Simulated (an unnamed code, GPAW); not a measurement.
# A Ga chain with one Sn atom in line: relaxation, then transmission at several levels, part 3 of 4

How well does a Ga chain with one Sn atom in line conduct once its atoms have relaxed, and how much do cheaper levels lose?

GPAW 26.7.0 and the unnamed code; unnamed-code plane waves; relaxation of the junction with the lead ends held; PAW set soft_1 (the session's first sound run).

So far, transmission at the Fermi level (one spin): step 3 (plane waves, PBE) 0.997.

## Step 4: GPAW, dzp

The script solves lead and junction separately, takes H and S in the orbital basis, and joins semi-infinite leads through their self-energies; the dzp basis is the working standard.

This step: GPAW LCAO, PAW setups; Landauer transmission from Green's functions with principal layers (ASE), zero bias (GPAW 26.7.0).

run.py

```python
import json
import numpy as np
from ase import Atoms
from ase.transport.calculators import TransportCalculator
from gpaw import GPAW, FermiDirac
from gpaw.lcao.tools import get_lcao_hamiltonian
from scipy.linalg import eigh

# The junction with lead layers at both ends, along the third cell vector
device = Atoms(
    ['Ga', 'Ga', 'Ga', 'Ga', 'Ga', 'Ga', 'Sn', 'Ga', 'Ga', 'Ga', 'Ga', 'Ga', 'Ga'],
    positions=[
        [4.50000, 4.50000, 1.27500],
        [4.50000, 4.50000, 3.82500],
        [4.50000, 4.50000, 6.37500],
        [4.50000, 4.50000, 8.92500],
        [5.34331, 4.06540, 11.51111],
        [4.51366, 4.44313, 14.10265],
        [5.44562, 4.18570, 16.61273],
        [4.52449, 4.51237, 19.11868],
        [5.39400, 4.32615, 21.74306],
        [4.50000, 4.50000, 24.39800],
        [4.50000, 4.50000, 26.94800],
        [4.50000, 4.50000, 29.49800],
        [4.50000, 4.50000, 32.04800]],
    cell=[[9.0, 0.0, 0.0], [0.0, 9.0, 0.0], [0.0, 0.0, 33.323]],
    pbc=True)

# One principal layer of the lead: the first 3 atoms of the device
lead = Atoms(
    ['Ga', 'Ga', 'Ga'],
    positions=[
        [4.50000, 4.50000, 1.27500],
        [4.50000, 4.50000, 3.82500],
        [4.50000, 4.50000, 6.37500]],
    cell=[[9.0, 0.0, 0.0], [0.0, 9.0, 0.0], [0.0, 0.0, 7.65]],
    pbc=True)

settings = dict(mode='lcao', basis='dzp', xc='PBE', h=0.2,
                occupations=FermiDirac(0.1), maxiter=250,
                mixer=dict(beta=0.1, nmaxold=8, weight=100.0),
                convergence=dict(density=0.0001))
energies = np.arange(-2, 2 + 1e-9, 0.025)
eta = 0.0001
n1, n2 = 1, 1
# k and -k transmit alike, so half of the mesh across the current serves
mesh = [(i, j) for i in range(n1) for j in range(n2) if (i, j) <= (-i % n1, -j % n2)]
weights = np.array([1 if (i, j) == (-i % n1, -j % n2) else 2 for i, j in mesh]) / (n1 * n2)


def ground_state(atoms, size, txt):
    atoms.calc = GPAW(kpts={'size': size, 'gamma': True}, symmetry={'tolerance': 1e-3}, txt=txt, **settings)
    atoms.get_potential_energy()
    return atoms.calc.get_fermi_level()


def blocks(atoms, fermi, points, nz, cells):
    """H - E_F S and S between cell 0 and the cells above it, at each point across the current."""
    kz = np.arange(nz) / nz
    calc = atoms.calc.fixed_density(kpts=[(*k, z) for k in points for z in kz], symmetry='off', txt=None)
    H, S = get_lcao_hamiltonian(calc)
    H = (H - fermi * S).reshape(len(H), len(points), nz, *S.shape[1:])
    S = S.reshape(H.shape[1:])
    phases = [np.exp(-2j * np.pi * kz * R) / nz for R in cells]
    return [(np.einsum('skzij,z->ksij', H, p), np.einsum('kzij,z->kij', S, p)) for p in phases]


def pair(a, b):
    return np.block([[a, b], [b.T.conj(), a]])


def count_channels(h, s, cells, nk=240):
    """Half the number of times that the lead's bands cross each energy, unfolded to its shortest repeat."""
    b = len(h) // cells
    bands = []
    for k in (np.arange(nk + 1) + 0.5) / nk:
        hk, sk = h[:b, :b].copy(), s[:b, :b].copy()
        for R in range(1, cells):
            phase, block = np.exp(2j * np.pi * k * R), slice(R * b, (R + 1) * b)
            hk += h[:b, block] * phase + (h[:b, block] * phase).T.conj()
            sk += s[:b, block] * phase + (s[:b, block] * phase).T.conj()
        w, u = eigh(sk)
        x = u[:, w > 1e-5] / w[w > 1e-5]**0.5  # drop near-dependent combinations
        bands.append(np.r_[eigh(x.T.conj() @ hk @ x, eigvals_only=True), [1e9] * (w <= 1e-5).sum()])
    below = np.array(bands)[:, :, None] < energies
    return (below[1:] != below[:-1]).sum((0, 1)) / 2


fermi_lead = ground_state(lead, (1, 1, 15), 'lead.txt')
fermi_device = ground_state(device, (1, 1, 3), 'device.txt')
T, channels, eigen, tail, misfit, shifts = [], [], [], 0.0, 0.0, []
for first in range(0, len(mesh), 657):
    points = [(i / n1, j / n2) for i, j in mesh[first:first + 657]]
    (H0k, S0k), (H1k, S1k), (H2k, _) = blocks(lead, fermi_lead, points, 5, range(3))
    [(Hk, Sk)] = blocks(device, fermi_device, points, 2, [0])
    tail = max(tail, abs(H2k).max())
    for H0, S0, H1, S1, H, S in zip(H0k, S0k, H1k, S1k, Hk, Sk):
        n = len(S0)
        # Shift the lead onto the potential of the device's first layer
        shift = ((H[:, 0, 0] - H0[:, 0, 0]) / S0[0, 0]).real.mean()
        shifts.append(shift)
        misfit = max(misfit, abs(H[:, :n, :n] - H0 - shift * S0).max())
        Tk, Ck, Ek = [], [], []
        for s in range(len(H)):
            t = s % len(H0)  # a lead without moments serves both spins
            h1, s1 = pair(H0[t] + shift * S0, H1[t] + shift * S1), pair(S0, S1)
            leads = dict(h1=h1, s1=s1, energies=energies, eta=eta, eta1=eta, eta2=eta)
            calc = TransportCalculator(h=H[s], s=S, eigenchannels=3, **leads)
            Tk.append(calc.get_transmission())
            Ek.append(np.sort(calc.eigenchannels_ne, axis=0)[::-1])
            Ck.append(count_channels(h1, s1, 6))
        T.append(Tk)
        channels.append(Ck)
        eigen.append(Ek)
T, channels = np.array(T), np.array(channels)
mean, open_channels = np.einsum('kse,k->se', T, weights), np.einsum('kse,k->se', channels, weights)

print(f'basis functions: device {len(S)}, principal layer {n}')
print(f'Fermi level: lead {fermi_lead:.4f} eV, device {fermi_device:.4f} eV; lead shifted by {np.mean(shifts):.4f} eV')
print(f'largest coupling past the next layer {tail:.2e} eV, largest misfit of the first layer {misfit:.3f} eV')
print('  E-E_F (eV)   ' + 'T (one spin)  channels')
for e, t, c in zip(energies, mean.T, open_channels.T):
    print(f'{e:10.3f}  ', *[f'{x:11.4e}' for x in t], *[f'{x:9.4f}' for x in c])

kT = 8.617333e-5 * 300
fine = np.linspace(energies[0], energies[-1], 4001)
both = np.exp(np.interp(fine, energies, np.log(np.maximum(mean.sum(0) * 2 / len(mean), 1e-30))))
fermi = lambda mu: 1 / (1 + np.exp(np.clip((fine - mu) / kT, -200, 200)))
slope = fermi(0) * (1 - fermi(0)) / kT
G = np.trapezoid(both * slope, fine) / 2
seebeck = -np.trapezoid(both * slope * fine, fine) / (2 * G * 300) * 1e6
print(f'conductance at 300 K: {G:.5g} G0 a cell; thermopower {seebeck:.4g} uV/K')
bias = [0.1, 0.2, 0.5, 1.0, 1.5, 2.0]
current = [38.74 * np.trapezoid(both * (fermi(V / 2) - fermi(-V / 2)), fine) for V in bias]
for V, I in zip(bias, current):
    print(f'current from the zero-bias T(E) at {V} V: {I:.5g} uA')
zero = abs(energies).argmin()
json.dump(dict(energies=energies.tolist(), T=mean.tolist(), channels=open_channels.tolist(), G=G, seebeck=seebeck,
               bias=bias, current=current, tail=tail, misfit=misfit, shift=np.mean(shifts), n_device=len(S), n_lead=n,
               fermi=[fermi_lead, fermi_device], energy=device.get_potential_energy(),
               moments=device.get_magnetic_moments().tolist(), mesh=mesh, weights=weights.tolist(),
               T_k=T[:, :, zero].tolist(), eigen=np.array(eigen[0]).tolist()), open('result.json', 'w'))
```

On the command line:

```
OMP_NUM_THREADS=1 OPENBLAS_NUM_THREADS=1 python run.py
```

Log:

```text
basis functions: device 179, principal layer 39
Fermi level: lead -2.8498 eV, device -2.7839 eV; lead shifted by -0.0104 eV
largest coupling past the next layer 6.03e-05 eV, largest misfit of the first layer 0.036 eV
  E-E_F (eV)   T (one spin)  [channel counts left out]
    -2.000    7.7295e-02
    -1.975    7.5184e-02
    -1.950    7.3172e-02
    -1.925    7.1249e-02
    -1.900    6.9405e-02
    -1.875    6.7627e-02
    -1.850    6.5904e-02
    -1.825    6.4223e-02
    -1.800    6.2566e-02
    -1.775    6.0915e-02
    -1.750    5.9244e-02
    -1.725    5.7518e-02
    -1.700    5.5692e-02
    -1.675    5.3694e-02
    -1.650    5.1418e-02
    -1.625    4.8686e-02
[...]
1.825    2.7519e+00
     1.850    2.7559e+00
     1.875    2.7600e+00
     1.900    2.7643e+00
     1.925    2.7688e+00
     1.950    2.7737e+00
     1.975    2.7791e+00
     2.000    2.7850e+00
conductance at 300 K: 1.0202 G0 a cell; thermopower -0.1067 uV/K
current from the zero-bias T(E) at 0.1 V: 7.9178 uA
current from the zero-bias T(E) at 0.2 V: 15.917 uA
current from the zero-bias T(E) at 0.5 V: 41.426 uA
current from the zero-bias T(E) at 1.0 V: 86.316 uA
current from the zero-bias T(E) at 1.5 V: 138.09 uA
current from the zero-bias T(E) at 2.0 V: 185.96 uA
```

This step gave:

```yaml
conductance: 1.020 G₀
largest_coupling_past_the_next_principal_layer: 6.03e-5 eV
largest_misfit_of_the_first_principal_layer: 0.03624 eV
shift_that_aligns_the_lead: -0.01037 eV
basis_functions_of_the_junction: 179
basis_functions_of_a_principal_layer: 39
transmission_at_the_fermi_level_one_spin: 1.016
```

One spin. Table of transmission, zone mean by energy, zero at the Fermi level:

```csv
energy (eV),"transmission, zone mean"
-2.0000,0.0773
-1.7500,0.0592
-1.5000,2.8e-7
-1.2500,0.0765
-1.0000,0.106
-0.7500,0.426
-0.5000,0.842
-0.2500,1.42
0.0000,1.02
0.2500,1.16
0.5000,1.63
0.7500,2.08
1.0000,2.41
1.2500,2.58
1.5000,2.67
1.7500,2.74
2.0000,2.79
```

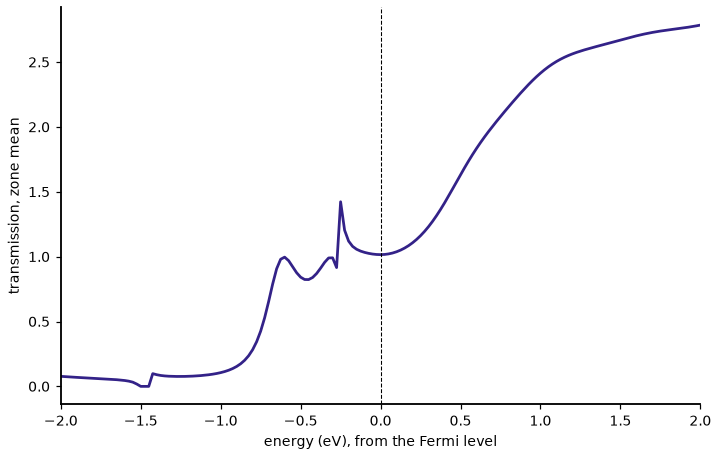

Transmission, zone mean, plotted against energy.

Not self-consistent under bias; the bias window is split evenly. Current through one cell, from the zero-bias transmission against bias:

```csv
bias (V),"current through one cell, from the zero-bias transmission (μA)"
0.100,7.92
0.200,15.9
0.500,41.4
1.000,86.3
1.500,138
2.000,186
```

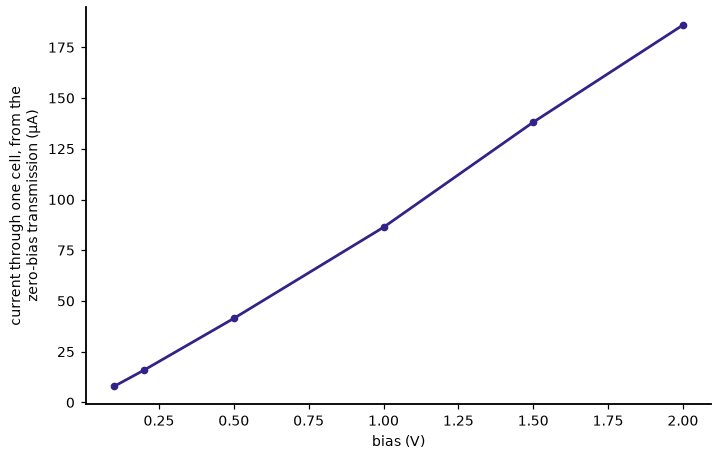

Current through one cell, from the zero-bias transmission, plotted against bias.

Transmission of the three most open eigenchannels against energy, zero at the Fermi level:

```csv
energy (eV),channel 1,channel 2,channel 3
-2.000,0.0773,0,0
-1.500,2.8e-7,0,0
-1.000,0.106,0,0
-0.500,0.842,0,0
0.000,0.624,0.355,0.0371
0.500,0.741,0.729,0.161
1.000,0.885,0.852,0.677
1.500,0.978,0.970,0.722
2.000,0.999,0.897,0.889
```

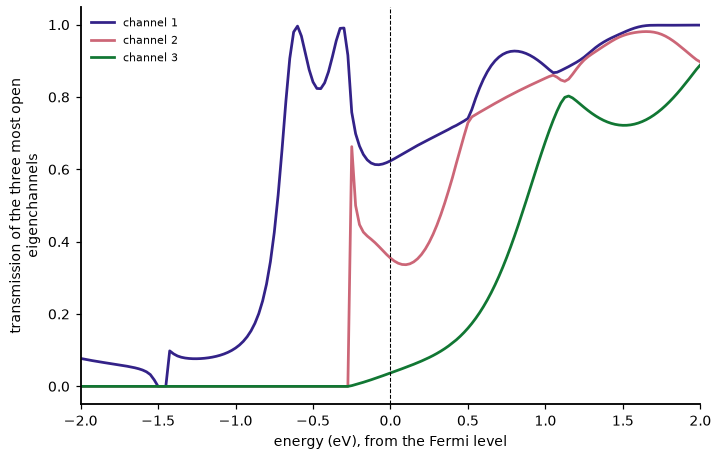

Transmission of the three most open eigenchannels, plotted against energy.

At the Fermi level T is 1.02 against 0.997 in plane waves. Couplings past the next layer reach 6.0e-5 eV, small enough to drop; the matrix elements of the cell's first layer differ from the bulk lead's by up to 0.036 eV. That layer keeps its own values in the calculation, and only beyond it is the lead taken as perfect. The Fermi levels of lead and junction count from different zeros of potential, one for each periodic cell; with both set to zero, the small remaining shift is what aligns them. By hand: G = 1.020 × 77.48 μS = 79.0 μS, a resistance of 12.7 kΩ; at 0.1 V a linear junction would pass 7.90 μA, and the integral over the bias window gives 7.92 μA.

## Step 5: Single-zeta polarised basis

The second zeta is dropped, the polarisation orbitals stay.

run.py: that of step 4 with these lines changed.

```diff
@@ -38,3 +38,3 @@
 
-settings = dict(mode='lcao', basis='dzp', xc='PBE', h=0.2,
+settings = dict(mode='lcao', basis='szp(dzp)', xc='PBE', h=0.2,
                 occupations=FermiDirac(0.1), maxiter=250,
```

Log:

```text
basis functions: device 122, principal layer 27
Fermi level: lead -3.1746 eV, device -3.0648 eV; lead shifted by -0.0128 eV
largest coupling past the next layer 5.81e-05 eV, largest misfit of the first layer 0.036 eV
  E-E_F (eV)   T (one spin)  channels
    -2.000    6.1883e-02    1.0000
    -1.975    5.8917e-02    1.0000
    -1.950    5.5868e-02    1.0000
[...]
1.975    2.7739e+00    3.0000
     2.000    2.7794e+00    3.0000
conductance at 300 K: 1.0427 G0 a cell; thermopower -0.2191 uV/K
current from the zero-bias T(E) at 0.1 V: 8.0897 uA
current from the zero-bias T(E) at 0.2 V: 16.242 uA
current from the zero-bias T(E) at 0.5 V: 41.771 uA
current from the zero-bias T(E) at 1.0 V: 87.528 uA
current from the zero-bias T(E) at 1.5 V: 141.16 uA
current from the zero-bias T(E) at 2.0 V: 191.59 uA
```

Numbers from this step:

```yaml
conductance: 1.043 G₀
largest_coupling_past_the_next_principal_layer: 5.81e-5 eV
largest_misfit_of_the_first_principal_layer: 0.03575 eV
shift_that_aligns_the_lead: -0.01279 eV
basis_functions_of_the_junction: 122
basis_functions_of_a_principal_layer: 27
transmission_at_the_fermi_level_one_spin: 1.039
```

The conductance, 1.04 G₀, lies 2.2 % above that of the dzp run.

## Step 6: Minimal basis

One function for each valence shell of the setup, as for a first survey of a large system.

run.py: that of step 5 with these lines changed.

```diff
@@ -38,3 +38,3 @@
 
-settings = dict(mode='lcao', basis='szp(dzp)', xc='PBE', h=0.2,
+settings = dict(mode='lcao', basis='sz(dzp)', xc='PBE', h=0.2,
                 occupations=FermiDirac(0.1), maxiter=250,
```

Log:

```text
basis functions: device 57, principal layer 12
Fermi level: lead -3.2329 eV, device -3.1047 eV; lead shifted by -0.0144 eV
largest coupling past the next layer 5.75e-05 eV, largest misfit of the first layer 0.039 eV
  E-E_F (eV)   T (one spin)  channels
    -2.000    6.8462e-02    1.0000
    -1.975    6.4744e-02    1.0000
    -1.950    6.0825e-02    1.0000
[...]
1.975    2.7549e+00    3.0000
     2.000    2.7578e+00    3.0000
conductance at 300 K: 1.0485 G0 a cell; thermopower -0.5436 uV/K
current from the zero-bias T(E) at 0.1 V: 8.1306 uA
current from the zero-bias T(E) at 0.2 V: 16.302 uA
current from the zero-bias T(E) at 0.5 V: 41.447 uA
current from the zero-bias T(E) at 1.0 V: 86.996 uA
current from the zero-bias T(E) at 1.5 V: 140.48 uA
current from the zero-bias T(E) at 2.0 V: 190.8 uA
```

Numbers from this step:

* conductance: 1.048 G₀
* largest coupling past the next principal layer: 5.75e-5 eV
* largest misfit of the first principal layer: 0.03867 eV
* shift that aligns the lead: -0.01438 eV
* basis functions of the junction: 57
* basis functions of a principal layer: 12
* transmission at the Fermi level (one spin): 1.046

One spin. The transmission, zone mean by energy, zero at the Fermi level:

```csv
energy (eV),"transmission, zone mean"
-2.0000,0.0685
-1.7500,1.0e-3
-1.5000,0.0314
-1.2500,0.122
-1.0000,0.169
-0.7500,0.541
-0.5000,0.898
-0.2500,1.03
0.0000,1.05
0.2500,1.19
0.5000,1.67
0.7500,2.12
1.0000,2.45
1.2500,2.61
1.5000,2.68
1.7500,2.73
2.0000,2.76
```

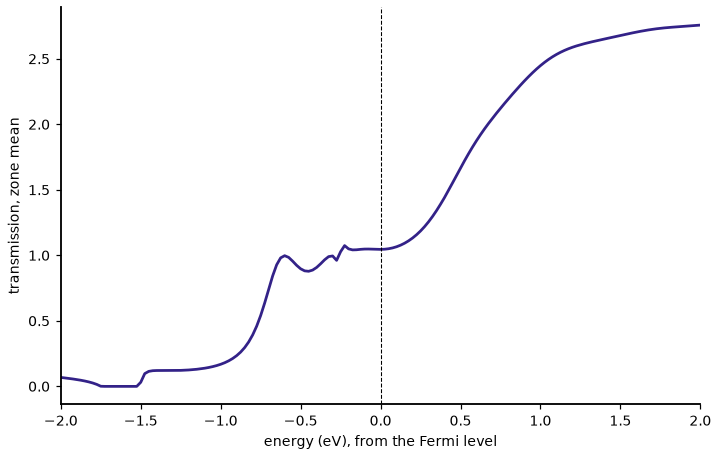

Transmission, zone mean, plotted against energy.

The conductance, 1.05 G₀, lies 2.8 % above that of the dzp run.

## Step 7: revPBE in the dzp basis: xc = "revPBE"

Back in the dzp basis, the functional changes from PBE to revPBE, to set the spread between functionals beside that between bases.

run.py: that of step 6 with these lines changed.

```diff
@@ -38,3 +38,3 @@
 
-settings = dict(mode='lcao', basis='sz(dzp)', xc='PBE', h=0.2,
+settings = dict(mode='lcao', basis='dzp', xc='revPBE', h=0.2,
                 occupations=FermiDirac(0.1), maxiter=250,
```

Log:

```text
basis functions: device 179, principal layer 39
Fermi level: lead -2.7655 eV, device -2.6981 eV; lead shifted by -0.0107 eV
largest coupling past the next layer 6.04e-05 eV, largest misfit of the first layer 0.037 eV
  E-E_F (eV)   T (one spin)  [channel counts left out]
    -2.000    8.4425e-02
    -1.975    8.2350e-02
    -1.950    8.0399e-02
[...]
1.975    2.7791e+00
     2.000    2.7849e+00
conductance at 300 K: 0.99514 G0 a cell; thermopower 0.1823 uV/K
current from the zero-bias T(E) at 0.1 V: 7.7253 uA
current from the zero-bias T(E) at 0.2 V: 15.543 uA
current from the zero-bias T(E) at 0.5 V: 40.675 uA
current from the zero-bias T(E) at 1.0 V: 85.017 uA
current from the zero-bias T(E) at 1.5 V: 136.66 uA
current from the zero-bias T(E) at 2.0 V: 184.42 uA
```

Numbers from this step:

* conductance: 0.9951 G₀
* largest coupling past the next principal layer: 6.04e-5 eV
* largest misfit of the first principal layer: 0.03665 eV
* shift that aligns the lead: -0.01072 eV
* basis functions of the junction: 179
* basis functions of a principal layer: 39
* transmission at the Fermi level (one spin): 0.9898

The conductance, 0.995 G₀, lies 2.5 % below that of the dzp run.

## Step 8: The structure as built: geometry = "as built"

The dzp basis with PBE on the structure as first built shows what the relaxation was worth.

run.py: that of step 7 with these lines changed.

```diff
@@ -16,7 +16,7 @@
         [4.50000, 4.50000, 8.92500],
-        [5.34331, 4.06540, 11.51111],
-        [4.51366, 4.44313, 14.10265],
-        [5.44562, 4.18570, 16.61273],
-        [4.52449, 4.51237, 19.11868],
-        [5.39400, 4.32615, 21.74306],
+        [4.50000, 4.50000, 11.47500],
+        [4.50000, 4.50000, 14.02500],
+        [4.50000, 4.50000, 16.66150],
+        [4.50000, 4.50000, 19.29800],
+        [4.50000, 4.50000, 21.84800],
         [4.50000, 4.50000, 24.39800],
@@ -38,3 +38,3 @@
 
-settings = dict(mode='lcao', basis='dzp', xc='revPBE', h=0.2,
+settings = dict(mode='lcao', basis='dzp', xc='PBE', h=0.2,
                 occupations=FermiDirac(0.1), maxiter=250,
```

Log:

```text
basis functions: device 179, principal layer 39
Fermi level: lead -2.8498 eV, device -2.8845 eV; lead shifted by -0.0135 eV
largest coupling past the next layer 6.03e-05 eV, largest misfit of the first layer 0.022 eV
  E-E_F (eV)   T (one spin)  [channel counts left out]
    -2.000    9.9827e-01
    -1.975    9.9825e-01
    -1.950    9.9822e-01
[...]
1.975    2.8228e+00
     2.000    2.8269e+00
conductance at 300 K: 2.6142 G0 a cell; thermopower -1.364 uV/K
current from the zero-bias T(E) at 0.1 V: 20.206 uA
current from the zero-bias T(E) at 0.2 V: 40.102 uA
current from the zero-bias T(E) at 0.5 V: 93.408 uA
current from the zero-bias T(E) at 1.0 V: 163.01 uA
current from the zero-bias T(E) at 1.5 V: 231.56 uA
current from the zero-bias T(E) at 2.0 V: 301.09 uA
```

This step gave:

```
conductance                                    : 2.614 G₀
largest coupling past the next principal layer : 6.03e-5 eV
largest misfit of the first principal layer    : 0.02248 eV
shift that aligns the lead                     : -0.01352 eV
transmission at the Fermi level (one spin)     : 2.630
```

One spin. Transmission, zone mean against energy, zero at the Fermi level:

```csv
energy (eV),"transmission, zone mean"
-2.000,0.998
-1.500,1.5e-5
-1.000,0.999
-0.500,0.999
0.000,2.63
0.500,2.53
1.000,2.63
1.500,2.75
2.000,2.83
```

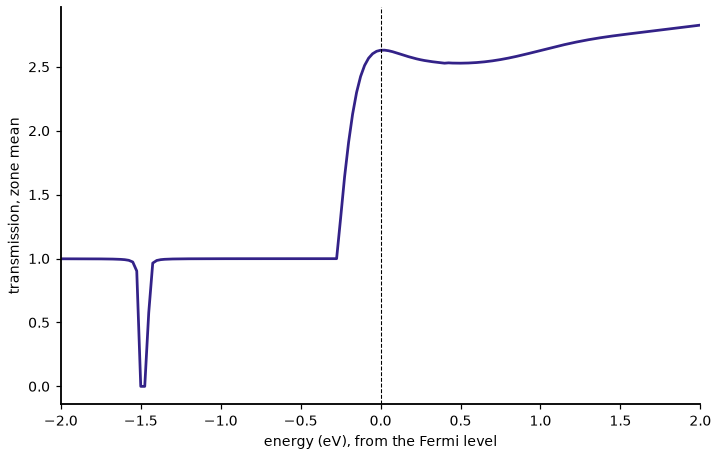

Transmission, zone mean against energy.

The conductance, 2.61 G₀, lies 156 % above that of the dzp run.

(Continued in part 4 of 4.)

[Logs are printed without paths, hosts, clocks, repeated set-up lines and the standing remarks that a program may print on its own settings, such as how far it seeks lower states.]

[Hosts, paths, dates, database ids (printed as entryN), source tags and the programs' standing remarks are cut or masked in the printed files.]
